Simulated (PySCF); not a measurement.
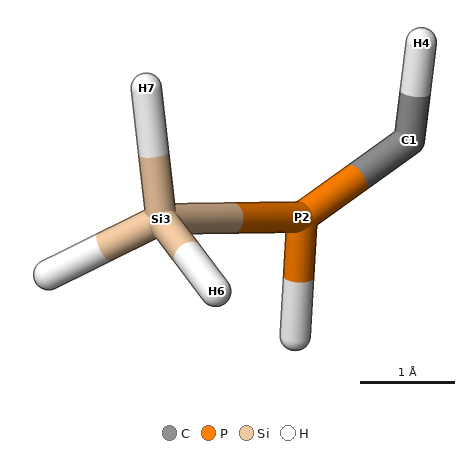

Fig. 1: The starting structure (stick view, seen at a tilt; atoms are numbered from 1 in the order of the input).

# Geometry relaxation of CH5PSi

System: CH5PSi, SMILES [CH]P[SiH3].
Method: PBE0-D3(BJ)/def2-SVP geometry optimisation, gas phase (PySCF 2.14.0).

## Input file
```
{"job": {"xc": "PBE0", "basis": "def2-SVP", "d3": "d3bj", "grid": 2, "kind": "geom", "shake": 0.01}, "charge": 0, "multiplicity": 1}
C      2.360101     0.550279    -0.072929
P      0.910148    -0.215994     0.120617
Si    -1.360261    -0.139616    -0.034677
H      2.226969     1.584730    -0.478637
H      1.189216    -1.476536     0.628194
H     -1.888833     0.025949     1.321742
H     -1.619208     1.023610    -0.865107
H     -1.772056    -1.380975    -0.647103
```

The first line tells a small driver script what to run in PySCF; the rest is the geometry in Å.

Hardware: 1 CPU thread, shared host.

Run as:
```bash
OMP_NUM_THREADS=1 python <driver script> task.json out
```

## The program's output
```
step   0  E = -671.29310011  max force = 0.017222
step   1  E = -671.29876601  max force = 0.008253
step   2  E = -671.29935782  max force = 0.003265
step   3  E = -671.29948707  max force = 0.001805
step   4  E = -671.29951662  max force = 0.000913
step   5  E = -671.29953291  max force = 0.000249
step   6  E = -671.29954142  max force = 0.000534
step   7  E = -671.29955580  max force = 0.000891
step   8  E = -671.29957482  max force = 0.000991
step   9  E = -671.29959573  max force = 0.000655
step  10  E = -671.29961102  max force = 0.000406
step  11  E = -671.29961635  max force = 0.000350
optimisation converged
```

## Trajectory as extended XYZ (Å, eV, eV/Å), 12 frames, from step=0 to step=11
```
8
Properties=species:S:1:pos:R:3:forces:R:3 step=0 energy=-18266.81568
C     2.3601    0.5503   -0.0729   -0.1519   0.8856  -0.3556
P     0.9102   -0.2160    0.1206    0.3424  -0.2389   0.1036
Si   -1.3603   -0.1396   -0.0347    0.8795   0.5571   0.2357
H     2.2270    1.5847   -0.4786    0.0568  -0.2658   0.1058
H     1.1892   -1.4765    0.6282   -0.1516  -0.7151   0.2764
H    -1.8888    0.0260    1.3217   -0.2899   0.0049   0.4267
H    -1.6192    1.0236   -0.8651   -0.3380   0.5607  -0.4231
H    -1.7721   -1.3810   -0.6471   -0.3473  -0.7886  -0.3696
8
Properties=species:S:1:pos:R:3:forces:R:3 step=1 energy=-18266.96986
C     2.3121    0.5971   -0.0924   -0.1867   0.0226  -0.0289
P     0.9572   -0.3189    0.1614    0.2564   0.0979  -0.0259
Si   -1.3015   -0.1076   -0.0400    0.4244   0.0732   0.1458
H     2.0524    1.5977   -0.4937   -0.0364  -0.0488   0.0174
H     1.2404   -1.6008    0.6786   -0.0637  -0.0779   0.0328
H    -1.8795    0.0738    1.3143   -0.1413  -0.0080   0.1110
H    -1.5469    1.0795   -0.8844   -0.0491   0.1740  -0.1342
H    -1.7881   -1.3493   -0.6718   -0.2035  -0.2330  -0.1180
8
Properties=species:S:1:pos:R:3:forces:R:3 step=2 energy=-18266.98596
C     2.2768    0.6213   -0.1049    0.0251  -0.0790   0.0285
P     0.9840   -0.3642    0.1795   -0.0617   0.1679  -0.0693
Si   -1.2660   -0.1022   -0.0375    0.1477  -0.0925   0.0617
H     1.9415    1.5990   -0.5028   -0.0359  -0.0316   0.0068
H     1.2744   -1.6462    0.7010    0.0165   0.0309  -0.0048
H    -1.8776    0.0924    1.3097   -0.0472  -0.0092  -0.0155
H    -1.4750    1.1023   -0.8883    0.0327  -0.0002  -0.0027
H    -1.8121   -1.3309   -0.6845   -0.0772   0.0138  -0.0045
8
Properties=species:S:1:pos:R:3:forces:R:3 step=3 energy=-18266.98948
C     2.2843    0.6207   -0.1059    0.0637   0.0243  -0.0123
P     0.9864   -0.3536    0.1769   -0.0928  -0.0627   0.0178
Si   -1.2615   -0.1103   -0.0327   -0.0144  -0.0279  -0.0132
H     1.9429    1.5943   -0.5063   -0.0046   0.0320  -0.0132
H     1.2788   -1.6336    0.7009    0.0104   0.0124   0.0049
H    -1.8910    0.0845    1.3085    0.0079  -0.0093  -0.0274
H    -1.4614    1.0990   -0.8830    0.0194  -0.0251   0.0210
H    -1.8325   -1.3295   -0.6863    0.0104   0.0564   0.0222
8
Properties=species:S:1:pos:R:3:forces:R:3 step=4 energy=-18266.99028
C     2.2797    0.6235   -0.1092    0.0281   0.0130  -0.0102
P     0.9867   -0.3584    0.1793   -0.0469  -0.0257   0.0066
Si   -1.2584   -0.1129   -0.0313   -0.0164  -0.0106  -0.0072
H     1.9310    1.5944   -0.5126   -0.0018   0.0029  -0.0022
H     1.2853   -1.6347    0.7076    0.0150   0.0087   0.0070
H    -1.8932    0.0817    1.3060    0.0054  -0.0038  -0.0016
H    -1.4453    1.0993   -0.8779    0.0107  -0.0004   0.0063
H    -1.8397   -1.3216   -0.6898    0.0059   0.0158   0.0012
8
Properties=species:S:1:pos:R:3:forces:R:3 step=5 energy=-18266.99072
C     2.2738    0.6257   -0.1140   -0.0007  -0.0043  -0.0063
P     0.9863   -0.3634    0.1827    0.0032   0.0034  -0.0016
Si   -1.2564   -0.1153   -0.0301   -0.0128   0.0035   0.0006
H     1.9162    1.5912   -0.5233   -0.0003  -0.0046   0.0011
H     1.2951   -1.6333    0.7196    0.0057   0.0029   0.0090
H    -1.8953    0.0760    1.3051    0.0027  -0.0017   0.0087
H    -1.4275    1.1032   -0.8698    0.0015   0.0102   0.0003
H    -1.8462   -1.3126   -0.6981    0.0008  -0.0095  -0.0117
8
Properties=species:S:1:pos:R:3:forces:R:3 step=6 energy=-18266.99096
C     2.2709    0.6258   -0.1183   -0.0157  -0.0101  -0.0055
P     0.9857   -0.3654    0.1852    0.0275   0.0140  -0.0035
Si   -1.2563   -0.1166   -0.0293   -0.0048   0.0069   0.0021
H     1.9089    1.5870   -0.5345    0.0014  -0.0063   0.0019
H     1.3006   -1.6296    0.7319   -0.0036   0.0005   0.0087
H    -1.8969    0.0686    1.3058    0.0001  -0.0028   0.0080
H    -1.4184    1.1084   -0.8614   -0.0042   0.0094   0.0001
H    -1.8485   -1.3068   -0.7073   -0.0006  -0.0115  -0.0118
8
Properties=species:S:1:pos:R:3:forces:R:3 step=7 energy=-18266.99135
C     2.2676    0.6244   -0.1280   -0.0280  -0.0134  -0.0064
P     0.9850   -0.3665    0.1903    0.0458   0.0210  -0.0028
Si   -1.2567   -0.1182   -0.0280    0.0098   0.0094   0.0016
H     1.9008    1.5769   -0.5599    0.0040  -0.0050   0.0022
H     1.3067   -1.6190    0.7594   -0.0155  -0.0032   0.0074
H    -1.9004    0.0494    1.3081   -0.0036  -0.0059   0.0031
H    -1.4079    1.1205   -0.8422   -0.0110   0.0036   0.0015
H    -1.8489   -1.2960   -0.7278   -0.0014  -0.0066  -0.0067
8
Properties=species:S:1:pos:R:3:forces:R:3 step=8 energy=-18266.99186
C     2.2659    0.6200   -0.1441   -0.0337  -0.0148  -0.0076
P     0.9844   -0.3648    0.1982    0.0510   0.0217   0.0026
Si   -1.2576   -0.1195   -0.0259    0.0262   0.0113  -0.0002
H     1.8965    1.5593   -0.6019    0.0056  -0.0017   0.0015
H     1.3097   -1.5990    0.8040   -0.0240  -0.0051   0.0032
H    -1.9067    0.0149    1.3117   -0.0069  -0.0088  -0.0029
H    -1.4011    1.1398   -0.8099   -0.0162  -0.0038   0.0023
H    -1.8450   -1.2792   -0.7600   -0.0020   0.0011   0.0011
8
Properties=species:S:1:pos:R:3:forces:R:3 step=9 energy=-18266.99243
C     2.2674    0.6120   -0.1641   -0.0251  -0.0112  -0.0095
P     0.9841   -0.3591    0.2078    0.0337   0.0151   0.0122
Si   -1.2584   -0.1193   -0.0232    0.0321   0.0104  -0.0038
H     1.9002    1.5362   -0.6530    0.0053   0.0020   0.0006
H     1.3063   -1.5722    0.8566   -0.0218  -0.0056  -0.0021
H    -1.9147   -0.0297    1.3149   -0.0066  -0.0088  -0.0070
H    -1.4036    1.1624   -0.7702   -0.0153  -0.0091   0.0020
H    -1.8353   -1.2589   -0.7968   -0.0021   0.0072   0.0075
8
Properties=species:S:1:pos:R:3:forces:R:3 step=10 energy=-18266.99285
C     2.2719    0.6034   -0.1786   -0.0066  -0.0051  -0.0095
P     0.9843   -0.3517    0.2151    0.0045   0.0072   0.0196
Si   -1.2586   -0.1169   -0.0211    0.0209   0.0045  -0.0073
H     1.9117    1.5188   -0.6883    0.0024   0.0028  -0.0003
H     1.2971   -1.5523    0.8915   -0.0093  -0.0041  -0.0058
H    -1.9205   -0.0629    1.3162   -0.0031  -0.0051  -0.0054
H    -1.4157    1.1777   -0.7427   -0.0068  -0.0072   0.0013
H    -1.8241   -1.2447   -0.8200   -0.0021   0.0070   0.0074
8
Properties=species:S:1:pos:R:3:forces:R:3 step=11 energy=-18266.99300
C     2.2751    0.5988   -0.1831    0.0051  -0.0024  -0.0087
P     0.9844   -0.3477    0.2188   -0.0101   0.0043   0.0180
Si   -1.2580   -0.1145   -0.0203    0.0043  -0.0011  -0.0069
H     1.9198    1.5133   -0.6977    0.0000   0.0015   0.0007
H     1.2904   -1.5477    0.8991    0.0008  -0.0024  -0.0051
H    -1.9227   -0.0722    1.3159   -0.0001  -0.0010  -0.0015
H    -1.4239    1.1820   -0.7360    0.0009  -0.0017   0.0007
H    -1.8190   -1.2406   -0.8246   -0.0010   0.0028   0.0028
```

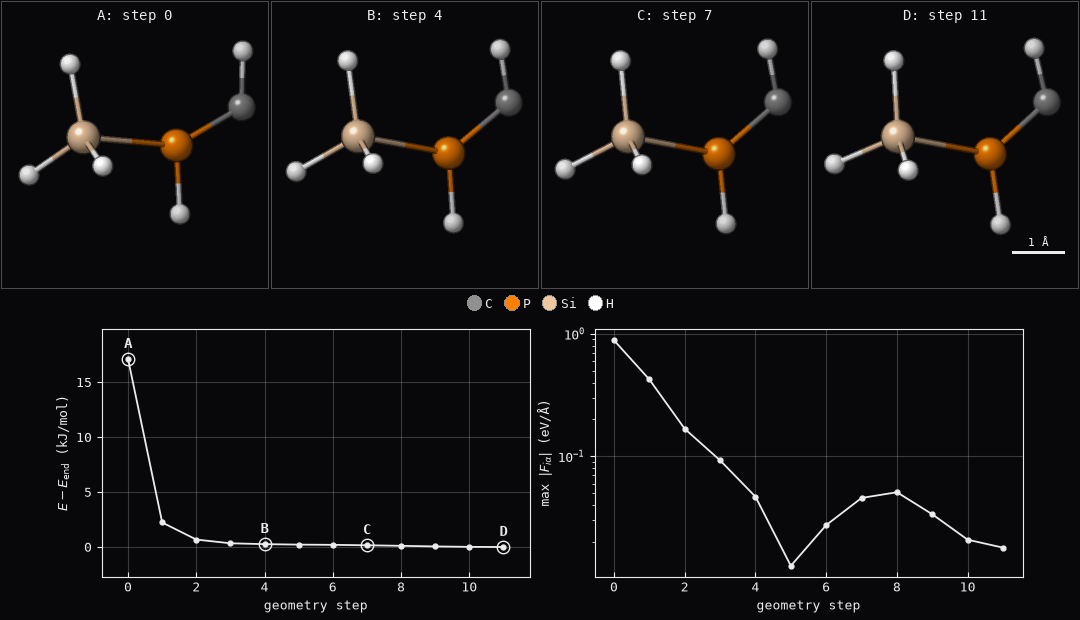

Fig. 2: Frames of the relaxation (ball-and-stick view, seen at a tilt) above the curves, on which the letters mark them (steps are counted from 0).

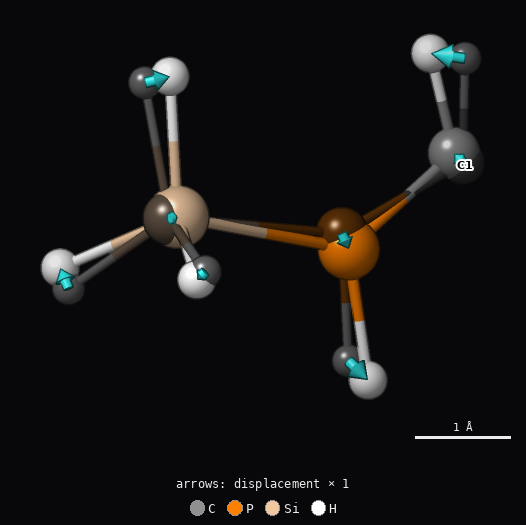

Fig. 3: Start (faint) and end (solid) with the displacements as teal arrows, at true length (ball-and-stick view, seen at a tilt). The two geometries are laid on each other by the best rigid fit. The atom that moves furthest after the best rigid fit is H4 (0.37 Å). By element the largest moves are H 0.37 Å, P 0.18 Å, C 0.14 Å, Si 0.10 Å. Among the contacts that change: Si3–H8 1.444 → 1.493 Å, Si3–H7 1.453 → 1.490 Å, Si3–H6 1.465 → 1.493 Å, P2–H5 1.387 → 1.413 Å. Among the angles that change: C1–P2–Si3 148.4° → 133.5°, C1–P2–H5 106.7° → 115.8°, Si3–P2–H5 104.8° → 110.6°. The energy falls by 17.1 kJ/mol in 11 geometry steps. The largest force component goes from 0.89 to 0.018 eV/Å. (Atoms are counted from 1 in the order of the input.)

## Key numbers

```json
{"quantity": "outcome", "value": "converged"}
{"quantity": "total energy", "value": "−671.299616 hartree"}
{"quantity": "dipole moment", "value": "3.48 D"}
{"quantity": "point group", "value": "Cs"}
{"quantity": "wall time", "value": "38 s"}
{"quantity": "peak memory", "value": "0.38 GiB"}
```

Hardware: one thread of Arm Neoverse N1. The machine was shared with other jobs.
